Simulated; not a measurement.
A series of calculations on C3H3BFNO

Part 1: Relaxation

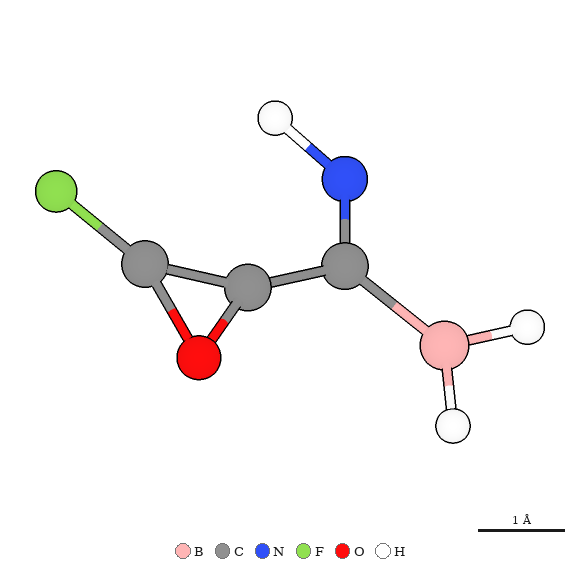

Starting structure of C$_{3}$H$_{3}$BFNO. A ball-and-stick model, seen from a free direction.

The run was meant to prepare an end point of a later path (torsion) calculation, from a guessed geometry; whether the relaxed structure still is that end point isn't judged here.

Theory: RKS r2SCAN/def2-SVP.

Input
```yaml
crystal:
  periodic: [false, false, false]
  atoms:
    - { symbol: B, position_ang: [-1.3551, 1.2225, -0.4467] }
    - { symbol: C, position_ang: [-0.4299, 0.3328, 0.3215] }
    - { symbol: "N", position_ang: [-0.5219, 0.2809, 1.5995] }
    - { symbol: C, position_ang: [0.6266, -0.4552, -0.4165] }
    - { symbol: C, position_ang: [1.57, -1.3708, -0.4324] }
    - { symbol: F, position_ang: [2.4158, -2.1564, 0.2634] }
    - { symbol: O, position_ang: [1.1373, -0.8537, -1.6017] }
    - { symbol: H, position_ang: [-2.1596, 1.9365, 0.1179] }
    - { symbol: H, position_ang: [-1.3514, 1.344, -1.5956] }
    - { symbol: H, position_ang: [0.1512, -0.3318, 2.1934] }
basis:
  gaussian: { orbitals: def2-SVP }
hamiltonian:
  xc: r2scan
relax:
  f_tol: 0.015
  max_steps: 40
output:
  orbitals: {}
```

Command:
```bash
dft run input.yaml --threads 2 --pin off --max-ram 3072MiB --backend cpu --events-out ev --progress --plain --runs-dir out
```

**What does the optimiser find from here?**

After 32 accepted moves (33 points after the start) the energy has fallen by 6.517 eV. Largest force component: 8.7 eV/Å at the start, 0.015 eV/Å at the end. The line search rejected the trial step at point 26 of the run, counted from 0. The largest moves after the best rigid fit, 1.01 Å, are those of C2 and H10. By element the largest moves are H 1.01 Å, C 1.00 Å, N 0.96 Å, F 0.94 Å, B 0.66 Å, O 0.50 Å. Among the contacts that change: B1–N3 2.402 → 3.505 Å, B1–C4 2.597 → 1.529 Å, C4–O7 1.351 → 2.399 Å, B1–C2 1.496 → 2.467 Å. New bonds form: B1–C4 (2.60 → 1.53 Å). Bonds break: B1–C2 (1.50 → 2.47 Å), C4–O7 (1.35 → 2.40 Å). Among the angles between lasting bonds that change: C4–C5–O7 60.9° → 128.5°, N3–C2–C4 121.1° → 173.1°, C4–C5–F6 148.2° → 111.1°.

Step by step:

```csv
step,"E − E(0), eV","largest force component, eV/Å",note
0,0.0000,8.7011,
1,-1.0881,4.3676,
2,-1.6269,1.7846,
3,-1.8401,2.7375,
4,-2.2346,3.6032,
5,-2.5282,1.5686,
6,-2.6882,0.7997,
7,-2.7114,1.3338,
8,-2.7499,0.6642,
9,-2.7797,0.3046,
10,-2.7882,0.5643,
11,-2.7982,0.4726,
12,-2.8396,0.7371,
14,-3.1122,2.0769,
15,-3.3836,2.9246,
16,-3.7282,3.3965,
17,-4.4970,2.4485,
18,-4.7371,3.9314,
20,-5.7647,2.8111,
21,-5.9818,2.3938,
22,-6.2848,1.4811,
23,-6.4279,0.6351,
25,-6.4925,1.1057,
26,-6.4914,0.7188,rejected
27,-6.5091,0.2830,
28,-6.5145,0.3232,
29,-6.5158,0.0932,
31,-6.5170,0.0417,
32,-6.5173,0.0366,
33,-6.5174,0.0148,
```

The structure at the end:

```xyz
10

B    -0.9449    0.9596   -0.8987
C    -0.1073   -0.1693    1.1282
N    -0.3291   -0.3531    2.2926
C    -0.0038   -0.0294   -0.2110
C     1.0136   -0.8165   -0.9259
F     1.7264   -1.5992   -0.0620
O     1.2542   -0.8323   -2.0887
H    -1.7419    1.5788   -0.2382
H    -0.8682    1.0998   -2.0915
H     0.0841    0.1104    3.0981
```

After the run, drawn alike:

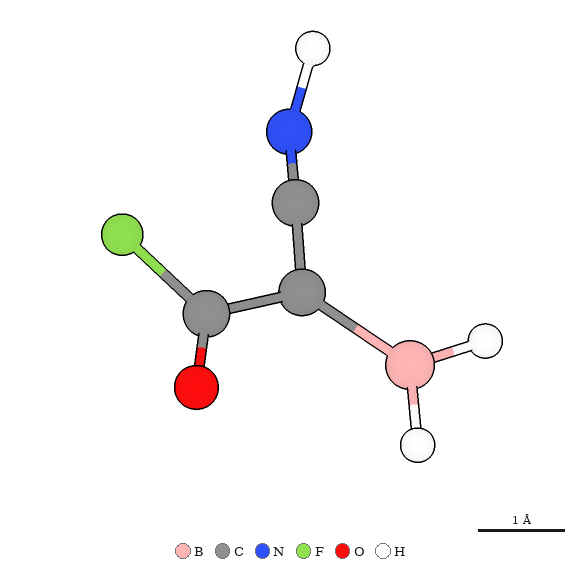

Part 2: Relaxation

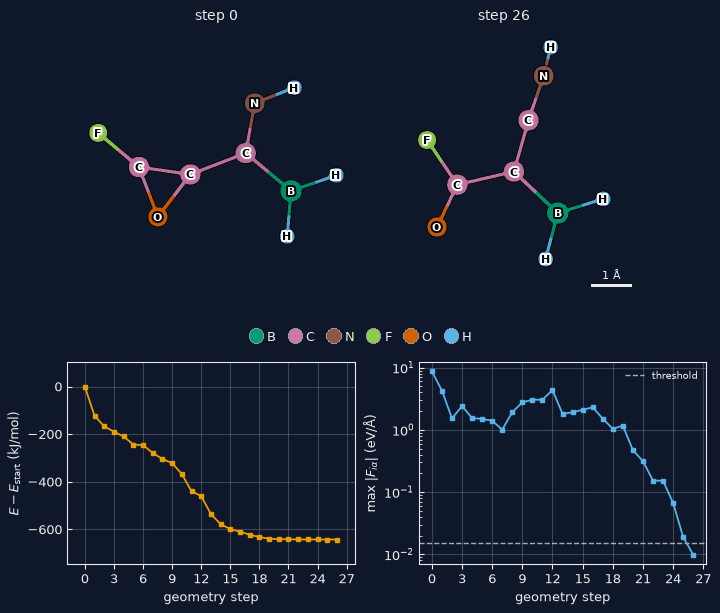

First and last geometry of a relaxation of C$_{3}$H$_{3}$BFNO, with the history of the run. The picture is a ball-and-stick view, seen face on.

The run was meant to prepare an end point of a later path (torsion) calculation, from a guessed geometry; whether the relaxed structure still is that end point isn't judged here.

Method: RKS r2SCAN/def2-SVP.

Input file:
```yaml
crystal:
  periodic: [false, false, false]
  atoms:
    - { symbol: B, position_ang: [-1.3551, 1.2225, -0.4467] }
    - { symbol: C, position_ang: [-0.4299, 0.3328, 0.3215] }
    - { symbol: "N", position_ang: [-0.5219, 0.2809, 1.5995] }
    - { symbol: C, position_ang: [0.6266, -0.4552, -0.4165] }
    - { symbol: C, position_ang: [1.57, -1.3708, -0.4324] }
    - { symbol: F, position_ang: [2.4158, -2.1564, 0.2634] }
    - { symbol: O, position_ang: [1.1373, -0.8537, -1.6017] }
    - { symbol: H, position_ang: [-2.1596, 1.9365, 0.1179] }
    - { symbol: H, position_ang: [-1.3514, 1.344, -1.5956] }
    - { symbol: H, position_ang: [-1.27656, 0.84759, 2.13851] }
basis:
  gaussian: { orbitals: def2-SVP }
hamiltonian:
  xc: r2scan
relax:
  f_tol: 0.015
  max_steps: 40
```

Command:
```bash
dft run input.yaml --threads 2 --pin off --max-ram 3072MiB --backend cpu --events-out ev --progress --plain --runs-dir out
```

Read the history and describe the run.

It converged. After 26 geometry steps the energy has fallen by 642.3 kJ/mol. Largest force component: 8.8 eV/Å at the start, 0.0099 eV/Å at the end. The largest move after the best rigid fit is that of H10, 1.31 Å. By element the largest moves are H 1.31 Å, F 1.08 Å, C 0.93 Å, B 0.76 Å, N 0.76 Å, O 0.33 Å. Near-neighbour distances that change, for instance: B1–N3 2.402 → 3.504 Å, B1–C4 2.597 → 1.529 Å, C4–O7 1.351 → 2.398 Å, B1–C2 1.496 → 2.466 Å. New bonds form: B1–C4 (2.60 → 1.53 Å). Bonds break: B1–C2 (1.50 → 2.47 Å), C4–O7 (1.35 → 2.40 Å). Bond angles that change, for instance: C4–C5–O7 60.9° → 128.5°, N3–C2–C4 121.1° → 173.1°, C4–C5–F6 148.2° → 111.1°.

| step | E − E(0), kJ/mol | largest force component, eV/Å |
| --- | --- | --- |
| 0 | 0.00 | 8.7575 |
| 1 | -122.46 | 4.2797 |
| 2 | -167.20 | 1.5302 |
| 3 | -189.42 | 2.4087 |
| 4 | -209.66 | 1.5510 |
| 5 | -243.44 | 1.4996 |
| 6 | -246.17 | 1.4052 |
| 7 | -278.44 | 1.0121 |
| 8 | -304.32 | 1.9302 |
| 9 | -321.27 | 2.7683 |
| 10 | -367.32 | 3.0531 |
| 11 | -439.36 | 3.0593 |
| 12 | -459.87 | 4.3542 |
| 13 | -535.43 | 1.8149 |
| 14 | -577.54 | 1.9198 |
| 15 | -598.65 | 2.1051 |
| 16 | -609.17 | 2.3098 |
| 17 | -622.16 | 1.5172 |
| 18 | -631.97 | 1.0440 |
| 19 | -638.84 | 1.1685 |
| 20 | -640.83 | 0.4737 |
| 21 | -641.34 | 0.3146 |
| 22 | -642.00 | 0.1536 |
| 23 | -642.22 | 0.1524 |
| 24 | -642.26 | 0.0671 |
| 25 | -642.27 | 0.0190 |
| 26 | -642.27 | 0.0099 |

Part 3: Path

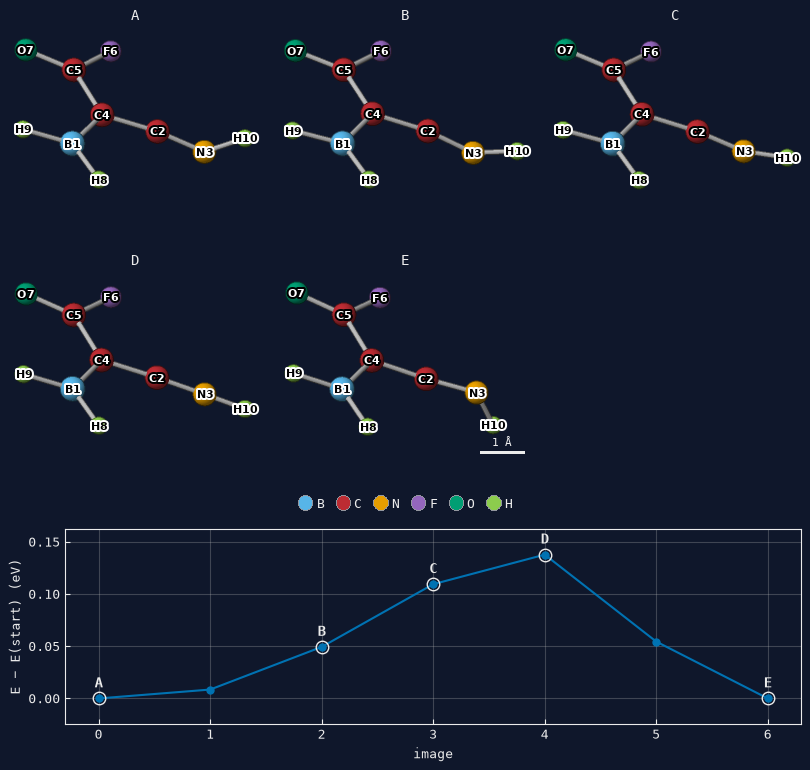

NEB run on C₃H₃BFNO. Images are numbered from 0 (start) to 6 (end). Frames A to E are images 0, 2, 3, 4, 6. The picture is a ball-and-stick view, seen from a free direction.

Method: RKS r2SCAN/def2-SVP. Settings: 5 movable images; climbing image; force threshold 0.03 eV/Å; iteration limit 60; starting path through a guess of the saddle point.

Question: Describe the mechanism and the energy profile.

Answer: The motion is an in-plane inversion: the angle C2–N3–H10 opens from 129° to 179° on the way and closes on the other side (129° at the end). No bond forms or breaks between the ends. Among the angles between lasting bonds that change up to the highest image: C2–N3–H10 128.6° → 179.2°, N3–C2–C4 173.1° → 177.4°. The barrier is about 0.138 eV in both directions, with image 4 at the top; the ends have the same energy. The band is converged. At the top, the vibrational analysis gives one imaginary mode (490i cm⁻¹), as a transition state must have.

Cost: 11 min on 2 threads of Arm Neoverse V1, with other jobs on the host, peak memory 0.17 GiB.
